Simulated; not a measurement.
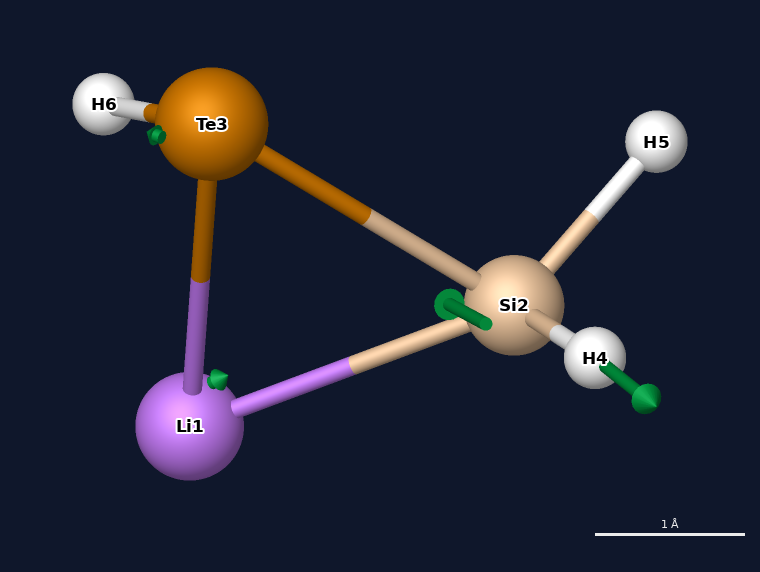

Arrows show the forces on the atoms, 0.3 Å of arrow for 1 eV/Å; forces under a tenth of the largest aren't drawn. Level of theory: r2SCAN-D4/def2-TZVPP.

> Which bond do the forces act along most?

Si2–H4, now 1.363 Å: the forces push its atoms apart, so a first step downhill lengthens it.

List the force components in the frame of the picture (x right, y up, z towards the viewer), in eV/Å.

```csv
atom,Fx,Fy,Fz
Li1,0.37,0.18,0.33
Si2,−1.01,0.54,−3.07
Te3,−0.35,0.13,−0.26
H4,1.14,−0.91,2.72
H5,−0.17,0.00,0.05
H6,0.01,0.06,0.23
```

Cost: the r2SCAN-D4/def2-TZVPP run behind this (6 atoms in its input) took 2.5 s (wall time) on 4 threads (processor not recorded). The program was a development build.
